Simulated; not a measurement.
# Run report: SiBr, single-point calculation

SiBr (Pmmm, 2 atoms in the cell), computed with DFT, PBE, dispersion d4, paw_fr, spin-orbit coupling.

The structure was made by a generator, so it may or may not be a known phase.

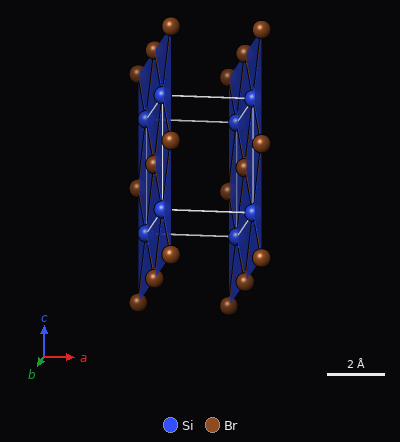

The structure as given in the input (polyhedral view of the cell of the calculation, seen at an oblique angle; polyhedra are completed across the faces of the cell). An atom can appear more than once, as a periodic image.

The input:
```yaml
crystal:
  lattice:
    - [3.2424653738, 0.0, 0.0]
    - [0.0, 3.6977499458, 0.0]
    - [0.0, 0.0, 4.1525540546]
  atoms:
    - { symbol: Si, position: [0.0, 0.0, 0.0] }
    - { symbol: Br, position: [0.0, 0.5, 0.5] }
basis:
  ecutwfc: 420
kpoints:
  mp_grid: { grid: [16, 14, 14] }
hamiltonian:
  xc: pbe
  pseudopotentials: { kind: paw_fr }
  dispersion: d4
scf:
  occupations: { method: gaussian, width: 0.1 }
output:
  forces: true
  eigenvalues: true
  stress: true
magnetization:
  noncollinear: true
  spin_orbit: true
accuracy: high
```

Run on 1 thread of Intel Xeon (Granite Rapids), 16 GiB of memory available, shared host.

Launch command:
```bash
dft run input.yaml --threads 1 --pin off --max-ram 2560MiB --backend cpu --events-out ev --progress --plain --runs-dir out
```

The program's output:
```
Engine: dft, x86_64-unknown-linux-gnu
Pseudopotentials: kind: paw_fr
Pseudopotential: Si, paw_fr, valence charge 4, recommended cutoff 420 eV (normal), Si.paw#standard-fr
Pseudopotential: Br, paw_fr, valence charge 7, recommended cutoff 420 eV (normal), Br.paw#standard-fr
Functional definition: PBE
  parameter kappa = 0.804
  parameter beta = 0.06672455060314922
  exchange = pbe_x(kappa = kappa, mu = beta*pi^2/3)
  correlation = pbe_c(beta = beta)
non-collinear run that drives no moment, with spin-orbit: no starting moment large enough to seed its density (crystal.atoms[].spin), no starting occupations that ask for one, no magnetisation constraint and no magnetic field, so the semilocal B_xc is pinned to zero
Crystal: 2 atoms, lattice volume = 49.788 Å³
Basis set: ecut = 420 eV, 991 PW (Γ), exchange–correlation on 50×60×64 points (8 copies of the dense FFT grid, shifted against one another)
Bands: 20, of which v1, the nominal top of the filled ones, is band 11 counted from 1 (10 counted from 0)
Symmetry: 8 space group operations + 8 with time reversal
Magnetic group: BNS 47.250 (UNI 348), of the structure as read, at distance tolerance 3.7e-5 Å
k-points: 576 of 3136
Projection manifold: j_resolved (fully-relativistic pseudo-atomic orbitals)
Non-local potential: Si, projectors of the file, l = 0: 2, l = 1: 4, l = 2: 4
Non-local potential: Br, projectors of the file, l = 0: 2, l = 1: 4, l = 2: 4
PAW form: soft (Blöchl's): semilocal exchange-correlation on the pseudo side does not see the compensation charge
PAW one-centre angular grid: Si, 110 points (default); XC on 64 Gauss nodes
PAW one-centre angular grid: Br, 110 points (default); XC on 64 Gauss nodes
Initial density: superposition of atomic densities (chi_scale 0.1, normalization cell, long waves kept (reshape's long-wave potential 0.01 eV rms))
Initial wavefunctions: pseudopotential atomic-orbital guess
Functional: x = pbe(κ = 0.804, μ = 0.2195149727645171), c = pbe(β = 0.06672455060314922)
SCF iter   1: F=—  HF=-3419.311843 eV  |F-HF|=—  |Δ(HF+E_count)|=         —  Δρ=2.17e-2  dr2=4.41e-1  dr2_m=0.00e0 (ungated)  ethr=3.10e-3  |M|=0.00e0 ∫|m|=0.00e0 μB  |m|>n=0.0e0 m-floor=0.0e0 τ_xc=0.0e0  β_m=0.30  ⟨swp⟩=9.2  Hψ=39006  notcnv=0  defer=12
preconditioner: auto → none  [metal: Δε(μ)=0.008 eV  Ē_g=10.543 eV  σ=0.100 eV  W_gap=0.04  n_scr=6 (ndim 8)  ℏωp=17.5 eV  f_vac=0.000  D(μ)=0.59/eV (n_scr^D=0)  sad-step TF]
SCF iter   2: F=—  HF=-3419.253633 eV  |F-HF|=—  |Δ(HF+E_count)|=   5.82e-2  Δρ=1.56e-2  dr2=2.36e-1  dr2_m=0.00e0 (ungated)  ethr=3.10e-3  |M|=0.00e0 ∫|m|=0.00e0 μB  |m|>n=0.0e0 m-floor=0.0e0 τ_xc=0.0e0  β_m=0.65  ⟨swp⟩=1.0  Hψ=8081  notcnv=0  defer=12
SCF iter   3: F=—  HF=-3419.184783 eV  |F-HF|=—  |Δ(HF+E_count)|=   6.89e-2  Δρ=1.59e-3  dr2=2.86e-3  dr2_m=0.00e0 (ungated)  ethr=2.15e-3  |M|=0.00e0 ∫|m|=0.00e0 μB  |m|>n=0.0e0 m-floor=0.0e0 τ_xc=0.0e0  β_m=0.69  ⟨swp⟩=2.4  Hψ=8097  notcnv=0  defer=14
SCF iter   4: F=—  HF=-3419.184785 eV  |F-HF|=—  |Δ(HF+E_count)|=   1.65e-6  Δρ=7.11e-4  dr2=2.42e-4  dr2_m=0.00e0 (ungated)  ethr=2.60e-5  |M|=0.00e0 ∫|m|=0.00e0 μB  |m|>n=0.0e0 m-floor=0.0e0 τ_xc=0.0e0  β_m=0.74  ⟨swp⟩=2.2  Hψ=10659  notcnv=0  defer=1962
SCF iter   5: F=—  HF=-3419.184792 eV  |F-HF|=—  |Δ(HF+E_count)|=   7.24e-6  Δρ=1.02e-4  dr2=3.71e-6  dr2_m=0.00e0 (ungated)  ethr=2.20e-6  |M|=0.00e0 ∫|m|=0.00e0 μB  |m|>n=0.0e0 m-floor=0.0e0 τ_xc=0.0e0  β_m=0.80  ⟨swp⟩=2.4  Hψ=7816  notcnv=0  defer=1962
SCF iter   6: F=—  HF=-3419.184795 eV  |F-HF|=—  |Δ(HF+E_count)|=   2.37e-6  Δρ=1.20e-5  dr2=7.43e-8  dr2_m=0.00e0 (ungated)  ethr=9.09e-10  |M|=0.00e0 ∫|m|=0.00e0 μB  |m|>n=0.0e0 m-floor=0.0e0 τ_xc=0.0e0  β_m=0.80  ⟨swp⟩=10.4  Hψ=39343  notcnv=0
iter 7 met the thresholds in force, and the SCF goes on for the forces or the stress (scf.convergence.dr2_threshold)
SCF iter   7: F=-3419.184795 eV  HF=-3419.184795 eV  |F-HF|=8.80e-10  |Δ(HF+E_count)|=   4.88e-8  Δρ=1.51e-6  dr2=1.27e-9  dr2_m=0.00e0 (ungated)  ethr=6.75e-10  |M|=0.00e0 ∫|m|=0.00e0 μB  |m|>n=0.0e0 m-floor=0.0e0 τ_xc=0.0e0  β_m=0.80  ⟨swp⟩=3.3  Hψ=21624  notcnv=0
SCF iter   8: F=—  HF=-3419.184795 eV  |F-HF|=—  |Δ(HF+E_count)|=   1.30e-9  Δρ=2.18e-7  dr2=2.09e-11  dr2_m=0.00e0 (ungated)  ethr=1.00e-12  |M|=0.00e0 ∫|m|=0.00e0 μB  |m|>n=0.0e0 m-floor=0.0e0 τ_xc=0.0e0  β_m=0.81  ⟨swp⟩=5.4  Hψ=29345  notcnv=0
SCF iter   9: F=-3419.184795 eV  HF=-3419.184795 eV  |F-HF|=9.09e-13  |Δ(HF+E_count)|=  5.05e-11  Δρ=3.71e-8  dr2=5.97e-13  dr2_m=0.00e0 (ungated)  ethr=1.00e-12  |M|=0.00e0 ∫|m|=0.00e0 μB  |m|>n=0.0e0 m-floor=0.0e0 τ_xc=0.0e0  ⟨swp⟩=6.0  Hψ=22752  notcnv=0
SCF 1 converged in 9 iterations: F = -3419.184795 eV  dr2 = 5.97e-13
  greatest PAW one-centre occupation: 0.922 electrons in one spin orbital (limit 2), on the Br atom at site 1 (counted from 0), in its partial waves of l = 0
SCF converged after 9 iterations
Magnetization: |M| = 0.0000 μB,  M = (+0.0000, +0.0000, +0.0000) μB
Absolute magnetization: 0.0000 μB (∫|m|)
  site 0: m = (+0.0000, +0.0000, +0.0000) μB, |m| = 0.0000 μB  (R = 1.15 Å)
  site 1: m = (+0.0000, +0.0000, +0.0000) μB, |m| = 0.0000 μB  (R = 1.15 Å)
Free energy (F): -3419.184795 eV
Harris-Foulkes:  -3419.184795 eV  (|F-HF|=9.09e-13)
Internal energy: -3419.181926 eV  (E = F + TS)
E sigma→0 (E₀):  -3419.183360 eV
Entropy (-TS):   -0.002869 eV (-1.435 meV/atom)
Fermi energy:    5.814465 eV
--- Per-component energies (eV) ---
  E_band       = -8.717151
  E_kinetic    = 168.319541
  E_local      = -225.603950  (includes V_loc(G=0)·N_el)
  E_nonlocal   = 96.810959
  E_hartree    = 56.075953
  E_xc         = -317.426339
  E_vxc        = -147.289914  (∫ρ·V_xc dr)
  E_paw        = -2758.739668  (= ΣΔE_a)
  E_vpaw       = -13.105701  (= ΣTr[D̂ρ^β])
  E_aug_tail   = 0.000008  (compensation charges beyond the density's cutoff)
  E_ewald      = -437.928172
  E_disp       = -0.690258  (pairwise vdW)
  E_smearing   = -0.002869  (= −TS)
  E_closure    = 0.000000  (closes the sum)
  Σ components = -3419.184795   (vs F -3419.184795, Δ=0.00e0)
--- Forces (eV/Å), atoms counted from 1 ---
  atom   1  Si     0.00000000     0.00000000     0.00000000
  atom   2  Br    -0.00000000    -0.00000000     0.00000000
  max |Σ_I F_I| component: 3.01e-30 eV/Å
--- Stress (GPa, compression-positive) ---
       -2.201283       0.000000       0.000000
        0.000000      -1.423632      -0.000000
        0.000000      -0.000000      -1.270171
  P = ⅓ Tr σ = -1.6317 GPa (-16.317 kbar)
--- Band table (eV; the first three rows and the last of 576) ---
  k-point 0: bands = ["-10.9659", "-10.9659", "-1.2588", "-1.2588", "0.3469", "0.3469", "1.5459", "1.5459", "3.8937", "3.8937", "8.7428", "8.7428", "9.2358", "9.2358", "9.5767", "9.5767", "10.3844", "10.3844", "11.1975", "11.1975"]
  k-point 1: bands = ["-10.9532", "-10.9532", "-1.5348", "-1.5348", "0.6507", "0.6507", "1.5726", "1.5726", "3.9063", "3.9063", "8.7708", "8.7708", "9.0360", "9.0360", "9.4539", "9.4539", "10.3337", "10.3337", "11.2464", "11.2464"]
  k-point 2: bands = ["-10.9170", "-10.9170", "-2.0644", "-2.0644", "1.2511", "1.2511", "1.6636", "1.6636", "3.9425", "3.9425", "8.5037", "8.5037", "8.6181", "8.6181", "9.4744", "9.4744", "10.1949", "10.1949", "11.3815", "11.3815"]
  k-point 575: bands = ["-9.7560", "-9.7560", "-0.2228", "-0.2228", "0.0403", "0.0403", "0.0909", "0.0909", "1.0053", "1.0053", "4.3201", "4.3201", "8.5876", "8.5876", "8.7223", "8.7223", "10.4885", "10.4885", "11.3599", "11.3599"]
```

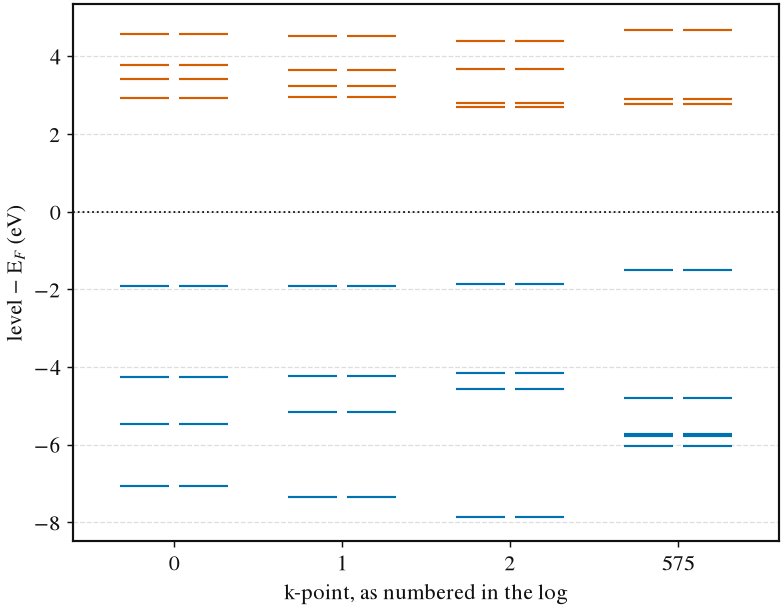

Kohn–Sham levels near the Fermi level (dotted) at the few k-points that the log prints; levels within 0.02 eV of each other stand side by side. The system is metallic on the full mesh.

Key numbers:

| quantity | value |
| --- | --- |
| outcome | converged |
| space group (tolerance 0.01 Å) | Pmmm (47) |
| electrons treated | 11 |
| free energy | −3419.1848 eV |
| Fermi energy | 5.814 eV |
| gap on the k-point mesh | none (metallic) |
| net moment of the cell | 0.00 μB |
| integrated absolute moment | 0.00 μB |
| pressure | −1.63 GPa |
| largest force (length of the vector) | under 0.001 eV/Å |
| wall time | 72 s |
| peak memory | 1.1 GiB |

Notes:

Settings chosen away from the usual ones: hamiltonian.pseudopotentials set to {"kind": "paw_fr"}; magnetization set to {"noncollinear": true, "spin_orbit": true}; hamiltonian.dispersion set to d4; accuracy set to high.
